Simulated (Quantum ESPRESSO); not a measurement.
# 1T-SnSSe, 1 layer, stepped through the field along the normal, part 3 of 4

Aim: how the results for 1T-SnSSe, 1 layer change with the field along the normal.

Quantum ESPRESSO 7.5; plane-wave DFT, PBE, GBRV ultrasoft pseudopotentials.

So far. Step 2 (Relaxing cell and ions of the reference):  The last row is no step: it is a fresh SCF in the final cell with a new plane-wave basis, +12 meV from the row before, a sign that the cell is biased by the basis (Pulay stress).

### 5. Band structure, 0 V/Å

Bands along a path place the edges.

The input, m0.bands.in:

```
&control
  prefix = 'm0.bands'
  outdir = './out'
  pseudo_dir = './pseudo'
  calculation = 'bands'
  tefield = .true.
  dipfield = .true.
/
&system
  ibrav = 0
  nat = 3
  ntyp = 3
  ecutwfc = 40
  ecutrho = 200
  occupations = 'smearing'
  smearing = 'fd'
  degauss = 0.002
  edir = 3
  emaxpos = 0.97
  eopreg = 0.04
  eamp = 0.0
  nbnd = 19
/
&electrons
  conv_thr = 1e-07
  mixing_beta = 0.4
  electron_maxstep = 120
  mixing_mode = 'local-TF'
/
ATOMIC_SPECIES
  Se  78.9710  se_pbe_v1.uspp.F.UPF
  Sn  118.7100  sn_pbe_v1.4.uspp.F.UPF
  S   32.0600  s_pbe_v1.4.uspp.F.UPF
CELL_PARAMETERS angstrom
  3.72505982100000 0.00000000000000 0.00000000000000
  -1.86252991000000 3.22599643500000 0.00000000000000
  0.00000000000000 0.00000000000000 19.04787102000000
ATOMIC_POSITIONS crystal
  Se  0.666666666700 0.333333333300 0.419577493900
  Sn  0.000000000000 0.000000000000 0.505032158500
  S   0.333333333300 0.666666666700 0.582189444300
K_POINTS crystal_b
4
  0.0000000000 0.0000000000 0.0000000000 10
  0.5000000000 0.0000000000 0.0000000000 10
  0.3333333333 0.3333333333 0.0000000000 10
  0.0000000000 0.0000000000 0.0000000000 1
```

Started as:

```bash
$ cp -r out/m0.scf.save out/m0.bands.save
$ cp out/m0.scf.xml out/m0.bands.xml
$ OMP_NUM_THREADS=1 mpirun -n 4 pw.x -nk 4 -in m0.bands.in > m0.bands.out
```

The log of the run:

```text
[banner, memory and clock lines left out]
Program PWSCF v.7.5 starts

          URL

     Presently no symmetry can be used with electric field

     Atomic positions and unit cell read from directory:
     ./out/m0.bands.save/

     G-vector sticks info

     bravais-lattice index     =            0
     lattice parameter (alat)  =       7.0393  a.u.
     unit-cell volume          =    1544.6859 (a.u.)^3
     number of atoms/cell      =            3
     number of atomic types    =            3
     number of electrons       =        26.00
     number of Kohn-Sham states=           19
     kinetic-energy cutoff     =      40.0000  Ry
     charge density cutoff     =     200.0000  Ry
     Exchange-correlation=  SLA  PW   PBX  PBC
                           (   1   4   3   4   0   0   0)

     celldm(1)=   7.039343  celldm(2)=   0.000000  celldm(3)=   0.000000
     celldm(4)=   0.000000  celldm(5)=   0.000000  celldm(6)=   0.000000

     crystal axes: (cart. coord. in units of alat)
               a(1) = (   1.000000   0.000000   0.000000 )
               a(2) = (  -0.500000   0.866025   0.000000 )
               a(3) = (   0.000000   0.000000   5.113440 )

     reciprocal axes: (cart. coord. in units 2 pi/alat)
               b(1) = (  1.000000  0.577350 -0.000000 )
               b(2) = (  0.000000  1.154701  0.000000 )
               b(3) = (  0.000000 -0.000000  0.195563 )

     PseudoPot. # 1 for Se read from file:
     ./pseudo/se_pbe_v1.uspp.F.UPF
     Pseudo is Ultrasoft + core correction, Zval =  6.0
     Generated by new atomic code, or converted to UPF format
     Using radial grid of  877 points,  6 beta functions with:
                l(1) =   0
                l(2) =   0
                l(3) =   1
                l(4) =   1
                l(5) =   2
                l(6) =   2
     Q(r) pseudized with  8 coefficients,  rinner =    1.300   1.300   1.300
                                                       1.300   1.300

     PseudoPot. # 2 for Sn read from file:
     ./pseudo/sn_pbe_v1.4.uspp.F.UPF
     Pseudo is Ultrasoft + core correction, Zval = 14.0
     Generated by new atomic code, or converted to UPF format
     Using radial grid of  891 points,  6 beta functions with:
                l(1) =   0
                l(2) =   0
                l(3) =   1
                l(4) =   1
                l(5) =   2
                l(6) =   2
     Q(r) pseudized with  8 coefficients,  rinner =    1.350   1.350   1.350
                                                       1.350   1.350

     PseudoPot. # 3 for S  read from file:
     ./pseudo/s_pbe_v1.4.uspp.F.UPF
     Pseudo is Ultrasoft + core correction, Zval =  6.0
     Generated by new atomic code, or converted to UPF format
     Using radial grid of  907 points,  6 beta functions with:
                l(1) =   0
                l(2) =   0
                l(3) =   1
                l(4) =   1
                l(5) =   2
                l(6) =   2
     Q(r) pseudized with  8 coefficients,  rinner =    1.300   1.300   1.300
                                                       1.300   1.300

     atomic species   valence    mass     pseudopotential
     Se                6.00    78.97100     Se( 1.00)
     Sn               14.00   118.71000     Sn( 1.00)
     S                 6.00    32.06000     S ( 1.00)

     No symmetry found

   Cartesian axes

     site n.     atom                  positions (alat units)
         1        Se     tau(   1) = (   0.5000000   0.2886751   2.1454845  )
         2        Sn     tau(   2) = (   0.0000000   0.0000000   2.5824518  )
         3        S      tau(   3) = (   0.0000000   0.5773503   2.9769910  )

     number of k points=    31  Fermi-Dirac smearing, width (Ry)=  0.0020
                       cart. coord. in units 2pi/alat
        k(    1) = (   0.0000000   0.0000000   0.0000000), wk =   0.0645161
        k(    2) = (   0.0500000   0.0288675   0.0000000), wk =   0.0645161
        k(    3) = (   0.1000000   0.0577350   0.0000000), wk =   0.0645161
        k(    4) = (   0.1500000   0.0866025   0.0000000), wk =   0.0645161
        k(    5) = (   0.2000000   0.1154701   0.0000000), wk =   0.0645161
        k(    6) = (   0.2500000   0.1443376   0.0000000), wk =   0.0645161
        k(    7) = (   0.3000000   0.1732051   0.0000000), wk =   0.0645161
        k(    8) = (   0.3500000   0.2020726   0.0000000), wk =   0.0645161
        k(    9) = (   0.4000000   0.2309401   0.0000000), wk =   0.0645161
        k(   10) = (   0.4500000   0.2598076   0.0000000), wk =   0.0645161
        k(   11) = (   0.5000000   0.2886751   0.0000000), wk =   0.0645161
        k(   12) = (   0.4833333   0.3175426   0.0000000), wk =   0.0645161
        k(   13) = (   0.4666667   0.3464102   0.0000000), wk =   0.0645161
        k(   14) = (   0.4500000   0.3752777   0.0000000), wk =   0.0645161
        k(   15) = (   0.4333333   0.4041452   0.0000000), wk =   0.0645161
        k(   16) = (   0.4166667   0.4330127   0.0000000), wk =   0.0645161
        k(   17) = (   0.4000000   0.4618802   0.0000000), wk =   0.0645161
        k(   18) = (   0.3833333   0.4907477   0.0000000), wk =   0.0645161
        k(   19) = (   0.3666667   0.5196152   0.0000000), wk =   0.0645161
        k(   20) = (   0.3500000   0.5484828   0.0000000), wk =   0.0645161
        k(   21) = (   0.3333333   0.5773503   0.0000000), wk =   0.0645161
        k(   22) = (   0.3000000   0.5196152   0.0000000), wk =   0.0645161
        k(   23) = (   0.2666667   0.4618802   0.0000000), wk =   0.0645161
        k(   24) = (   0.2333333   0.4041452   0.0000000), wk =   0.0645161
        k(   25) = (   0.2000000   0.3464102   0.0000000), wk =   0.0645161
        k(   26) = (   0.1666667   0.2886751   0.0000000), wk =   0.0645161
        k(   27) = (   0.1333333   0.2309401   0.0000000), wk =   0.0645161
        k(   28) = (   0.1000000   0.1732051   0.0000000), wk =   0.0645161
        k(   29) = (   0.0666667   0.1154701   0.0000000), wk =   0.0645161
        k(   30) = (   0.0333333   0.0577350   0.0000000), wk =   0.0645161
        k(   31) = (   0.0000000   0.0000000   0.0000000), wk =   0.0645161

     Dense  grid:    73663 G-vectors     FFT dimensions: (  32,  32, 180)

     Smooth grid:    52807 G-vectors     FFT dimensions: (  30,  30, 150)

     The potential is recalculated from file :
     ./out/m0.bands.save/charge-density

     negative rho (up, down):  2.461E-04 0.000E+00

     Adding external electric field

     Computed dipole along edir(3) :
        Dipole               -0.0418 Ry au,         -0.1063 Debye
        Dipole field         -0.0003 Ry au,

        Potential amp.        0.0235 Ry
        Total length         34.5554 bohr

     Starting wfcs are   17 randomized atomic wfcs +    2 random wfcs

     Band Structure Calculation
     Davidson diagonalization with overlap

     ethr =  3.85E-10,  avg # of iterations = 71.8

     End of band structure calculation

          k = 0.0000 0.0000 0.0000 (  6583 PWs)   bands (ev):

   -23.2644 -23.2644 -23.2244 -23.2062 -23.2062 -15.7746 -14.2570  -7.6186
    -3.3522  -2.9733  -2.9733  -2.0112  -2.0112  -0.2707   1.3263   2.8174
     2.8174   3.4876   3.8120

          k = 0.0500 0.0289 0.0000 (  6541 PWs)   bands (ev):

   -23.2655 -23.2631 -23.2235 -23.2072 -23.2063 -15.7484 -14.2377  -7.6217
    -3.3420  -3.1682  -3.0306  -2.2023  -2.0170  -0.1235   1.5120   2.7235
     2.8797   3.5514   3.8444

          k = 0.1000 0.0577 0.0000 (  6543 PWs)   bands (ev):

   -23.2689 -23.2592 -23.2208 -23.2099 -23.2063 -15.6703 -14.1813  -7.6364
    -3.6582  -3.2994  -3.1849  -2.6396  -2.0400   0.1611   1.8719   2.6356
     3.0503   3.6928   3.9420

          k = 0.1500 0.0866 0.0000 (  6554 PWs)   bands (ev):

   -23.2746 -23.2535 -23.2177 -23.2125 -23.2060 -15.5421 -14.0924  -7.6798
    -4.2519  -3.3991  -3.2905  -3.1028  -2.0869   0.3273   2.0165   2.9294
     3.2862   3.8585   4.1172

          k = 0.2000 0.1155 0.0000 (  6576 PWs)   bands (ev):

   -23.2824 -23.2470 -23.2202 -23.2088 -23.2049 -15.3671 -13.9792  -7.7798
    -4.8438  -3.6728  -3.6378  -3.1344  -2.1554   0.2313   2.1093   3.3586
     3.5293   4.0231   4.3865

          k = 0.2500 0.1443 0.0000 (  6584 PWs)   bands (ev):

   -23.2917 -23.2412 -23.2249 -23.2024 -23.2022 -15.1511 -13.8539  -7.9656
    -5.3678  -4.0716  -3.8738  -3.0608  -2.2363  -0.0491   2.2287   3.5716
     3.7265   4.2354   4.7010

          k = 0.3000 0.1732 0.0000 (  6576 PWs)   bands (ev):

   -23.3014 -23.2370 -23.2294 -23.1981 -23.1953 -14.9032 -13.7331  -8.2401
    -5.8026  -4.3489  -4.0875  -2.9914  -2.3187  -0.3819   2.2875   3.5531
     3.8516   4.4228   4.8145

          k = 0.3500 0.2021 0.0000 (  6596 PWs)   bands (ev):

   -23.3104 -23.2347 -23.2332 -23.1927 -23.1890 -14.6380 -13.6376  -8.5607
    -6.1558  -4.4903  -4.2654  -2.9433  -2.3929  -0.6900   2.2758   3.4628
     3.9109   4.2967   5.1091

          k = 0.4000 0.2309 0.0000 (  6604 PWs)   bands (ev):

   -23.3176 -23.2361 -23.2337 -23.1877 -23.1840 -14.3788 -13.5878  -8.8573
    -6.4289  -4.5265  -4.3984  -2.9247  -2.4510  -0.9308   2.2307   3.4049
     3.9286   4.0503   5.5722

          k = 0.4500 0.2598 0.0000 (  6594 PWs)   bands (ev):

   -23.3224 -23.2380 -23.2333 -23.1841 -23.1808 -14.1656 -13.5903  -9.0645
    -6.6058  -4.5130  -4.4804  -2.9286  -2.4880  -1.0806   2.1885   3.4199
     3.8168   3.9289   6.1168

          k = 0.5000 0.2887 0.0000 (  6600 PWs)   bands (ev):

   -23.3240 -23.2386 -23.2333 -23.1828 -23.1797 -14.0734 -13.6075  -9.1386
    -6.6674  -4.5081  -4.5014  -2.9341  -2.5007  -1.1308   2.1718   3.4646
     3.6945   3.9273   6.6575

          k = 0.4833 0.3175 0.0000 (  6602 PWs)   bands (ev):

   -23.3233 -23.2382 -23.2339 -23.1832 -23.1798 -14.0674 -13.6052  -9.1395
    -6.6576  -4.5684  -4.4993  -2.9291  -2.5432  -1.0784   2.2320   3.4763
     3.7222   3.8931   6.6680

          k = 0.4667 0.3464 0.0000 (  6626 PWs)   bands (ev):

   -23.3213 -23.2372 -23.2356 -23.1843 -23.1800 -14.0496 -13.5985  -9.1425
    -6.6284  -4.7126  -4.5174  -2.9174  -2.6568  -0.9379   2.4003   3.5103
     3.7987   3.8105   6.6975

          k = 0.4500 0.3753 0.0000 (  6633 PWs)   bands (ev):

   -23.3181 -23.2388 -23.2351 -23.1861 -23.1803 -14.0205 -13.5883  -9.1485
    -6.5801  -4.9125  -4.5569  -2.9049  -2.8085  -0.7475   2.6436   3.5629
     3.6776   3.9632   6.7405

          k = 0.4333 0.4041 0.0000 (  6627 PWs)   bands (ev):

   -23.3139 -23.2428 -23.2326 -23.1885 -23.1808 -13.9811 -13.5764  -9.1585
    -6.5134  -5.1349  -4.6269  -2.9645  -2.8936  -0.5474   2.9126   3.5176
     3.6816   4.1922   6.7883

          k = 0.4167 0.4330 0.0000 (  6637 PWs)   bands (ev):

   -23.3088 -23.2477 -23.2294 -23.1915 -23.1813 -13.9329 -13.5648  -9.1738
    -6.4292  -5.3525  -4.7361  -3.0895  -2.8904  -0.3700   3.1456   3.3993
     3.8368   4.4984   6.8219

          k = 0.4000 0.4619 0.0000 (  6647 PWs)   bands (ev):

   -23.3030 -23.2533 -23.2257 -23.1947 -23.1820 -13.8777 -13.5567  -9.1945
    -6.3297  -5.5452  -4.8856  -3.1690  -2.8948  -0.2354   3.2945   3.3146
     4.0677   4.8728   6.8137

          k = 0.3833 0.4907 0.0000 (  6631 PWs)   bands (ev):

   -23.2969 -23.2595 -23.2215 -23.1982 -23.1826 -13.8176 -13.5556  -9.2196
    -6.2192  -5.6975  -5.0649  -3.2007  -2.9092  -0.1498   3.2594   3.3827
     4.3261   5.2928   6.7514

          k = 0.3667 0.5196 0.0000 (  6637 PWs)   bands (ev):

   -23.2907 -23.2658 -23.2172 -23.2019 -23.1833 -13.7555 -13.5654  -9.2454
    -6.1101  -5.7939  -5.2541  -3.1943  -2.9344  -0.1066   3.2499   3.4157
     4.5455   5.7187   6.6523

          k = 0.3500 0.5485 0.0000 (  6635 PWs)   bands (ev):

   -23.2847 -23.2720 -23.2129 -23.2055 -23.1838 -13.6944 -13.5901  -9.2662
    -6.0380  -5.8087  -5.4251  -3.1660  -2.9669  -0.0918   3.2707   3.4125
     4.6784   6.0727   6.5574

          k = 0.3333 0.5774 0.0000 (  6627 PWs)   bands (ev):

   -23.2803 -23.2764 -23.2093 -23.2088 -23.1840 -13.6470 -13.6240  -9.2749
    -6.0228  -5.7772  -5.5111  -3.1456  -2.9872  -0.0900   3.2933   3.3967
     4.7178   6.2092   6.5248

          k = 0.3000 0.5196 0.0000 (  6639 PWs)   bands (ev):

   -23.2890 -23.2672 -23.2155 -23.2043 -23.1829 -13.7899 -13.5446  -9.2273
    -6.0743  -5.8152  -5.2621  -3.2384  -2.9009  -0.0794   3.1701   3.4930
     4.6201   6.0164   6.3182

          k = 0.2667 0.4619 0.0000 (  6621 PWs)   bands (ev):

   -23.2958 -23.2582 -23.2204 -23.2038 -23.1809 -14.0279 -13.5067  -9.0660
    -6.1444  -5.6794  -4.8670  -3.3762  -2.7752  -0.0288   2.9943   3.6035
     4.4229   5.7571   5.8316

          k = 0.2333 0.4041 0.0000 (  6593 PWs)   bands (ev):

   -23.2983 -23.2514 -23.2234 -23.2056 -23.1808 -14.3255 -13.5336  -8.7967
    -6.0601  -5.4792  -4.4481  -3.4357  -2.6917   0.0572   2.8909   3.6061
     4.1907   5.3532   5.5253

          k = 0.2000 0.3464 0.0000 (  6609 PWs)   bands (ev):

   -23.2965 -23.2472 -23.2243 -23.2078 -23.1845 -14.6465 -13.6215  -8.4625
    -5.7927  -5.2738  -4.0461  -3.3465  -2.6668   0.1611   2.8822   3.4376
     3.9599   4.9867   5.2126

          k = 0.1667 0.2887 0.0000 (  6597 PWs)   bands (ev):

   -23.2912 -23.2461 -23.2230 -23.2096 -23.1915 -14.9584 -13.7522  -8.1304
    -5.3683  -5.0305  -3.6909  -3.1363  -2.6641   0.2719   2.8905   3.1313
     3.7674   4.7249   4.8361

          k = 0.1333 0.2309 0.0000 (  6575 PWs)   bands (ev):

   -23.2839 -23.2480 -23.2199 -23.2111 -23.1996 -15.2371 -13.9005  -7.8701
    -4.8688  -4.6247  -3.4096  -2.9759  -2.5531   0.3751   2.7360   2.8279
     3.6483   4.3666   4.5458

          k = 0.1000 0.1732 0.0000 (  6553 PWs)   bands (ev):

   -23.2763 -23.2525 -23.2158 -23.2143 -23.2049 -15.4663 -14.0420  -7.7148
    -4.3464  -4.0192  -3.2743  -2.8665  -2.3208   0.4067   2.4347   2.5915
     3.4910   4.0015   4.2298

          k = 0.0667 0.1155 0.0000 (  6531 PWs)   bands (ev):

   -23.2700 -23.2581 -23.2196 -23.2110 -23.2062 -15.6358 -14.1569  -7.6455
    -3.7652  -3.4264  -3.2762  -2.6327  -2.1263   0.2446   2.0467   2.5286
     3.1670   3.7477   3.9878

          k = 0.0333 0.0577 0.0000 (  6545 PWs)   bands (ev):

   -23.2658 -23.2627 -23.2232 -23.2075 -23.2063 -15.7397 -14.2313  -7.6229
    -3.3391  -3.2208  -3.0594  -2.2472  -2.0281  -0.0816   1.5679   2.6944
     2.9038   3.5700   3.8552

          k = 0.0000 0.0000 0.0000 (  6583 PWs)   bands (ev):

   -23.2644 -23.2644 -23.2244 -23.2062 -23.2062 -15.7746 -14.2570  -7.6186
    -3.3522  -2.9733  -2.9733  -2.0112  -2.0112  -0.2707   1.3263   2.8174
     2.8174   3.4876   3.8120

     XML data file, pseudopotentials, collected wavefunctions

                                        0.00s GPU  (     533 calls)
```

Wall time 25 s (4 MPI ranks of Intel Xeon Platinum 8488C (Sapphire Rapids), shared host); peak memory 0.37 GiB; 98 s of CPU time.

Read from the output:

```
gap by band count : 0.8804 eV
```

Band numbers count within the set of bands kept for display. Electronic bands along the path, in eV, zero at the highest filled level of the SCF mesh; v1 is the highest filled band, c1 the lowest empty one:

| point | v4 | v3 | v2 | v1 | c1 | c2 | c3 | c4 |
| --- | --- | --- | --- | --- | --- | --- | --- | --- |
| Γ | -0.96 | -0.96 | 0.00 | 0.00 | 1.74 | 3.34 | 4.83 | 4.83 |
| M | -2.50 | -2.49 | -0.92 | -0.49 | 0.88 | 4.18 | 5.48 | 5.71 |
| K | -3.77 | -3.50 | -1.13 | -0.98 | 1.92 | 5.30 | 5.41 | 6.73 |
| Γ | -0.96 | -0.96 | 0.00 | 0.00 | 1.74 | 3.34 | 4.83 | 4.83 |

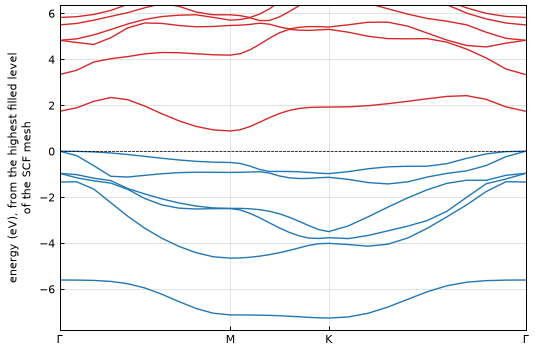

Electronic bands along the path; lines of filled and empty bands in two colours.

Along this path the valence top lies at Γ and the conduction bottom at M.

### 6. Ground state, 0.05 V/Å

The input, m1.scf.in:

```
&control
  prefix = 'm1.scf'
  outdir = './out'
  pseudo_dir = './pseudo'
  calculation = 'scf'
  tprnfor = .true.
  tefield = .true.
  dipfield = .true.
/
&system
  ibrav = 0
  nat = 3
  ntyp = 3
  ecutwfc = 40
  ecutrho = 200
  occupations = 'smearing'
  smearing = 'fd'
  degauss = 0.002
  edir = 3
  emaxpos = 0.97
  eopreg = 0.04
  eamp = 0.00097235
  nbnd = 19
/
&electrons
  conv_thr = 1e-09
  mixing_beta = 0.4
  electron_maxstep = 120
  mixing_mode = 'plain'
  startingpot = 'file'
/
ATOMIC_SPECIES
  Se  78.9710  se_pbe_v1.uspp.F.UPF
  Sn  118.7100  sn_pbe_v1.4.uspp.F.UPF
  S   32.0600  s_pbe_v1.4.uspp.F.UPF
CELL_PARAMETERS angstrom
  3.72505982100000 0.00000000000000 0.00000000000000
  -1.86252991000000 3.22599643500000 0.00000000000000
  0.00000000000000 0.00000000000000 19.04787102000000
ATOMIC_POSITIONS crystal
  Se  0.666666666700 0.333333333300 0.419577493900
  Sn  0.000000000000 0.000000000000 0.505032158500
  S   0.333333333300 0.666666666700 0.582189444300
K_POINTS automatic
  6 6 1 0 0 0
```

Started as:

```bash
$ cp -r out/m0.scf.save out/m1.scf.save
$ OMP_NUM_THREADS=1 mpirun -n 4 pw.x -nk 2 -in m1.scf.in > m1.scf.out
```

The log of the run:

```text
[banner, memory and clock lines left out]
Program PWSCF v.7.5 starts
[...]
number of electrons       =        26.00
     number of Kohn-Sham states=           19
     kinetic-energy cutoff     =      40.0000  Ry
     charge density cutoff     =     200.0000  Ry
[...]
number of k points=    20  Fermi-Dirac smearing, width (Ry)=  0.0020
[...]
Dense  grid:    73663 G-vectors     FFT dimensions: (  32,  32, 180)
[...]
The initial density is read from file :
[...]
negative rho (up, down):  2.461E-04 0.000E+00
[...]
Starting wfcs are   17 randomized atomic wfcs +    2 random wfcs
[...]
negative rho (up, down):  2.459E-04 0.000E+00
[...]
estimated scf accuracy    <       0.00193438 Ry
[...]
negative rho (up, down):  2.447E-04 0.000E+00
[...]
estimated scf accuracy    <       0.01352987 Ry
[...]
negative rho (up, down):  2.451E-04 0.000E+00
[...]
estimated scf accuracy    <       0.00000286 Ry
[...]
negative rho (up, down):  2.453E-04 0.000E+00
[...]
estimated scf accuracy    <       0.00000115 Ry
[...]
negative rho (up, down):  2.454E-04 0.000E+00
[...]
estimated scf accuracy    <       0.00000006 Ry
[...]
negative rho (up, down):  2.455E-04 0.000E+00
[...]
estimated scf accuracy    <          8.9E-09 Ry
[...]
negative rho (up, down):  2.455E-04 0.000E+00
[...]
estimated scf accuracy    <          1.1E-09 Ry
[...]
negative rho (up, down):  2.456E-04 0.000E+00
[...]
Computed dipole along edir(3) :
        Dipole               -0.0101 Ry au,         -0.0257 Debye
        Dipole field         -0.0001 Ry au,
        E field amplitude [Ha a.u.]:  9.7235E-04
        Potential amp.        0.0729 Ry
        Total length         34.5554 bohr
[...]
the Fermi energy is    -1.5723 ev
!    total energy              =    -227.01222541 Ry
     estimated scf accuracy    <          1.7E-10 Ry
     smearing contrib. (-TS)   =      -0.00000000 Ry
     internal energy E=F+TS    =    -227.01222541 Ry
[...]
one-electron contribution =    -791.05852961 Ry
     hartree contribution      =     402.25194482 Ry
     xc contribution           =     -81.20873568 Ry
     ewald contribution        =     243.00307455 Ry
     electric field correction =       0.00002050 Ry
     convergence has been achieved in   8 iterations
     negative rho (up, down):  2.456E-04 0.000E+00
[...]
Total force =     0.004138     Total SCF correction =     0.000095
[...]
```

Run time: 19 s. Hardware: 4 MPI ranks; peak memory 0.35 GiB.

This step gave:

| Item | Value |
| --- | --- |
| free energy | -3088.6587 eV |
| Fermi energy | -1.572 eV |
| dipole along the normal | -0.005351 e·Å |
| valence top, on the run's zero | -2.010 eV |
| conduction bottom, on the run's zero | -1.126 eV |
| gap by band count | 0.8840 eV |

(Part 3 of 4 ends here.)

[Logs are printed without paths, hosts, clocks, repeated set-up lines and the standing remarks that a program may print on its own settings, such as how far it seeks lower states.]

[Hosts, paths, dates, database ids (printed as entryN), source tags and the programs' standing remarks are cut or masked in the printed files.]

[Maps of the electrostatic potential energy from the unnamed code leave out the sawtooth potential of an applied field or a dipole correction, so their vacuum need not be flat; planar profiles and work functions include it.]
